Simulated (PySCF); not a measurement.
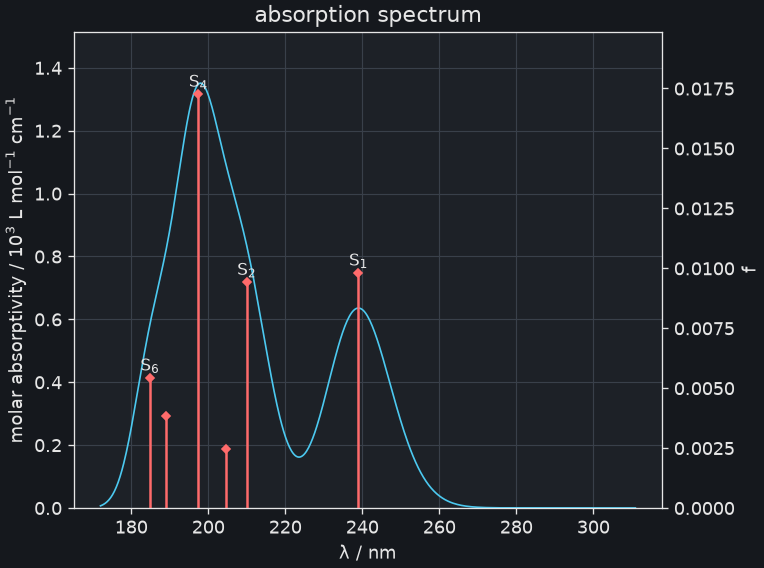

Vertical TDDFT excitations, PBE0/def2-SVPD with PySCF 2.14.0, at a GFN2-xTB geometry (no frequency check), gas phase. The lowest 6 singlet states are shown; each is broadened by a Gaussian of 1/e half-width 0.25 eV. Sticks give oscillator strengths (right axis).

Whose absorption spectrum is this?
A. C₅H₈O, SMILES CO[C@@H]1[C@@H]2C[C@@H]21
B. C₆H₆B₂F₂, SMILES Bc1ccc(B(F)F)cc1
C. C₂H₁₁N₃Si₂, SMILES CCN1[SiH2]N[Si@@H]1N
D. BGe₂NH₈, SMILES B[N]([GeH3])[GeH3], singlet

Option C. Its lowest singlet lies at 5.19 eV (f = 0.010) and the brightest of those computed is S4 at 6.28 eV (197 nm), f = 0.017, mainly HOMO → LUMO+2 (72 %).

Caveats: states above the negative HOMO energy depend on the basis; the tight-binding geometry is rougher than a DFT one and adds to the error; one conformer of a flexible molecule; core orbitals are frozen in the response.

Timing: 4 timed runs behind this (TDDFT PBE0/def2-SVPD; inputs of 12 to 18 atoms) needed 25 to 55 s of wall time each, on one thread of Arm Neoverse V1 or Arm Neoverse V2. The hosts were shared with other jobs.
